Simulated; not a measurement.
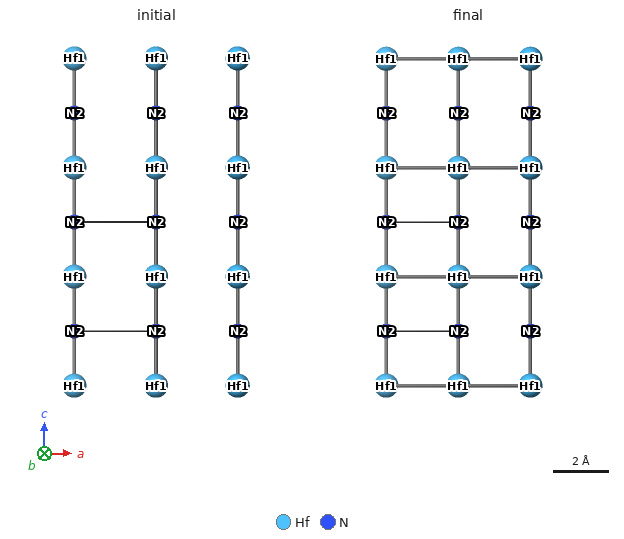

The structure of solid HfN (a generated structure, set up in P6/mmm) before (left) and after (right) a relaxation, at one scale.

Style: ball-and-stick. Shown: the cell of the calculation, repeated 2 × 1 × 2 with one cell outlined, along the b axis.

The run lets cell and atoms move.

Level of theory: Kohn-Sham DFT of a periodic cell, PBE, built-in PAW.

Input
```yaml
crystal:
  lattice:
    - [3.43321, 0.0, 0.0]
    - [-1.7166, 2.97324, 0.0]
    - [0.0, 0.0, 3.96982]
  atoms:
    - { symbol: Hf, position: [0.0, 0.0, 0.5] }
    - { symbol: "N", position: [0.0, 0.0, 0.0] }
hamiltonian:
  xc: pbe
  pseudopotentials: { kind: paw }
kpoints:
  mp_grid: { grid: [9, 9, 7] }
scf:
  occupations: { method: fermi_dirac, width: 0.05 }
output:
  forces: true
  stress: true
  eigenvalues: true
relax:
  f_tol: 0.01
  max_steps: 40
  cell: { stress_tol: 0.05, p_target: 20.0 }
```

Launched with:
```bash
dft run input.yaml --threads 2 --pin off --max-ram 5632MiB --backend cpu --events-out ev --progress --plain --runs-dir out
```

### Describe what moved and what it gained.

After 7 accepted moves (9 points after the start) the energy has risen by 233 meV per atom. With the target pressure of 20 GPa, the enthalpy E + pV changes by −332 meV per atom. All forces vanish by symmetry, so only the cell relaxes. The pressure goes from 0.57 to 20.00 GPa. The SCF was repeated twice at an unchanged geometry on a basis and grid sized afresh for the cell, which shifted the energy by 2.3 meV per atom at most. No atom moves by more than 0.005 Å relative to the cell. The drawn cell changes as follows: a = b 3.433 → 3.027 Å (−11.8 %), c 3.970 → 3.965 Å (−0.1 %); the volume changes by −22.3 %. Some distances before and after: Hf1–Hf1 3.433 → 3.027 Å. The space group stays P6/mmm (No. 191).

Cost: the PBE cell relaxation behind this (2 atoms in its input) took 13 s (wall time) on 2 threads of Arm Neoverse V1, with a peak memory of 0.34 GiB. The host was shared, and the program was a development build.
